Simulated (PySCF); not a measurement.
## C$_{2}$H$_{2}$F$_{4}$: one change and its effect

System: C$_{2}$H$_{2}$F$_{4}$ (1,1,2,2-tetrafluoroethane), SMILES FC(F)C(F)F.
Method of run 1: GIAO PBE0/STO-3G NMR shielding, non-relativistic, gas phase (PySCF 2.14.0).

The geometry comes from this level: PBE0-D3(BJ)/def2-SVP. Text and figures count atoms from 1; the logs count them from 0 in places.

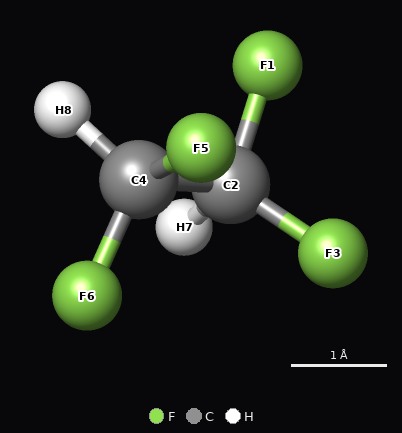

Figure 1. The input geometry (ball-and-stick view, seen at a tilt; atoms are numbered from 1 in the order of the input). Bond lengths as drawn: C–C 1.52 Å, C–F 1.34 to 1.35 Å and C–H 1.10 Å.

**The input, run 1**
```
{"job": {"kind": "nmr", "xc": "PBE0", "basis": "STO-3G", "pop": true}, "charge": 0, "multiplicity": 1}
F     -1.242217     1.190097     0.182042
C     -0.693793     0.051492    -0.280987
F     -0.590030     0.129132    -1.614104
C      0.688528    -0.113503     0.337271
F      1.528095     0.799345    -0.167921
F      1.147777    -1.342934     0.037891
H     -1.341514    -0.802213    -0.012779
H      0.641384     0.002922     1.434886
```

The first line tells a small driver script what to run in PySCF; the rest is the geometry in Å.

Launched with:
```bash
OMP_NUM_THREADS=1 python <driver script> task.json out
```

Hardware: 1 CPU thread, shared host.

**Output (run 1)**
```
coarse grid: 7760 points
cycle   1  E = -469.4501173584  dE =  1.063e+00  |g| = 7.868e-01  |ddm| = 3.615e+00
cycle   2  E = -469.4117536238  dE =  3.836e-02  |g| = 9.542e-01  |ddm| = 2.244e+00
cycle   3  E = -469.6594686812  dE = -2.477e-01  |g| = 2.161e-02  |ddm| = 1.188e+00
cycle   4  E = -469.6596210989  dE = -1.524e-04  |g| = 1.123e-02  |ddm| = 5.746e-02
cycle   5  E = -469.6596682346  dE = -4.714e-05  |g| = 1.738e-03  |ddm| = 2.065e-02
cycle   6  E = -469.6596694358  dE = -1.201e-06  |g| = 1.637e-04  |ddm| = 3.276e-03
final grid: 79576 points
cycle   7  E = -469.6066246364  dE = -6.175e-06  |g| = 3.200e-03  |ddm| = 9.979e-03
cycle   8  E = -469.6066247171  dE = -8.068e-08  |g| = 3.180e-03  |ddm| = 7.839e-03
cycle   9  E = -469.6066276164  dE = -2.899e-06  |g| = 4.995e-05  |ddm| = 3.922e-03
cycle  10  E = -469.6066276174  dE = -1.065e-09  |g| = 2.267e-05  |ddm| = 1.387e-04
cycle  11  E = -469.6066276176  dE = -1.991e-10  |g| = 5.391e-06  |ddm| = 4.618e-05
converged SCF energy = -469.6066276176

GIAO shielding tensors (ppm)
atom      isotropic    diamagn.    paramagn.     s11        s22        s33       span
  0 F      423.715     453.574     -29.858    375.398    416.937    478.812    103.414
  1 C      154.829     251.549     -96.721    122.400    160.202    181.884     59.483
  2 F      427.988     453.190     -25.202    370.154    428.609    485.201    115.047
  3 C      154.816     251.546     -96.730    122.323    160.244    181.883     59.560
  4 F      428.091     453.169     -25.078    370.015    428.796    485.461    115.446
  5 F      423.634     453.507     -29.873    375.426    416.684    478.793    103.368
  6 H       29.596      29.915      -0.319     25.931     27.700     35.159      9.228
  7 H       29.592      29.900      -0.308     25.945     27.669     35.163      9.217
```

For run 2 the input was changed thus:
```diff
-"basis": "STO-3G"
+"basis": "def2-TZVP"
```

Predict how the results change.

The total energy of run 2 is 4338.8 kcal/mol lower, which measures the change of settings and not a stability. The HOMO goes from −4.75 to −9.83 eV. The LUMO goes from 7.91 to 1.39 eV. The dipole moment goes from 1.15 to 2.24 D. Of all shieldings, the largest change is that of F6, by −98.4 ppm. The SCF takes 13 iterations against 11. The basis functions go from 32 to 198.

**Output (run 2)**
```
coarse grid: 7760 points
cycle   1  E = -476.3788833099  dE =  9.067e-01  |g| = 9.212e-01  |ddm| = 2.175e+00
cycle   2  E = -476.2005068152  dE =  1.784e-01  |g| = 1.447e+00  |ddm| = 1.047e+00
cycle   3  E = -476.5105843044  dE = -3.101e-01  |g| = 4.070e-02  |ddm| = 6.285e-01
cycle   4  E = -476.5107740886  dE = -1.898e-04  |g| = 2.019e-02  |ddm| = 2.908e-02
cycle   5  E = -476.5108195550  dE = -4.547e-05  |g| = 9.565e-03  |ddm| = 1.478e-02
cycle   6  E = -476.5108324602  dE = -1.291e-05  |g| = 1.049e-03  |ddm| = 4.812e-03
cycle   7  E = -476.5108326444  dE = -1.841e-07  |g| = 2.803e-04  |ddm| = 9.266e-04
final grid: 79576 points
cycle   8  E = -476.5209731331  dE = -8.081e-05  |g| = 4.835e-03  |ddm| = 3.367e-02
cycle   9  E = -476.5209709519  dE =  2.181e-06  |g| = 6.239e-03  |ddm| = 5.934e-03
cycle  10  E = -476.5209775276  dE = -6.576e-06  |g| = 7.617e-04  |ddm| = 3.014e-03
cycle  11  E = -476.5209776030  dE = -7.545e-08  |g| = 2.236e-04  |ddm| = 6.226e-04
cycle  12  E = -476.5209776109  dE = -7.845e-09  |g| = 3.010e-05  |ddm| = 1.694e-04
cycle  13  E = -476.5209776109  dE = -7.799e-11  |g| = 1.859e-05  |ddm| = 2.520e-05
converged SCF energy = -476.5209776109

GIAO shielding tensors (ppm)
atom      isotropic    diamagn.    paramagn.     s11        s22        s33       span
  0 F      325.403     466.276    -140.873    222.496    340.454    413.260    190.764
  1 C       72.064     241.293    -169.229     55.495     74.799     85.899     30.403
  2 F      337.703     465.943    -128.240    234.789    349.306    429.015    194.226
  3 C       72.079     241.374    -169.295     55.498     74.859     85.881     30.383
  4 F      337.663     465.958    -128.295    234.847    349.194    428.948    194.101
  5 F      325.244     466.165    -140.921    222.145    340.338    413.250    191.104
  6 H       25.898      28.755      -2.857     23.451     25.429     28.813      5.362
  7 H       25.892      28.752      -2.860     23.447     25.405     28.825      5.378
```

**The two runs side by side**

| quantity | run 1 | run 2 |
| --- | --- | --- |
| outcome | converged | converged |
| total energy (hartree) | −469.606628 | −476.520978 |
| HOMO (eV) | −4.75 | −9.83 |
| LUMO (eV) | 7.91 | 1.39 |
| dipole moment (D) | 1.15 | 2.24 |
| shielding of F1 (ppm) | 423.7 | 325.4 |
| shielding of C2 (ppm) | 154.8 | 72.1 |
| shielding of F3 (ppm) | 428.0 | 337.7 |
| shielding of C4 (ppm) | 154.8 | 72.1 |
| shielding of F5 (ppm) | 428.1 | 337.7 |
| shielding of F6 (ppm) | 423.6 | 325.2 |
| shielding of H8 (ppm) | 29.6 | 25.9 |
| SCF iterations | 11 | 13 |
| basis functions | 32 | 198 |
| wall time (shared host) | 1.8 s | 14 s |

Hardware used for the timed runs behind this: one thread of Arm Neoverse V1. The machines were shared with other jobs.
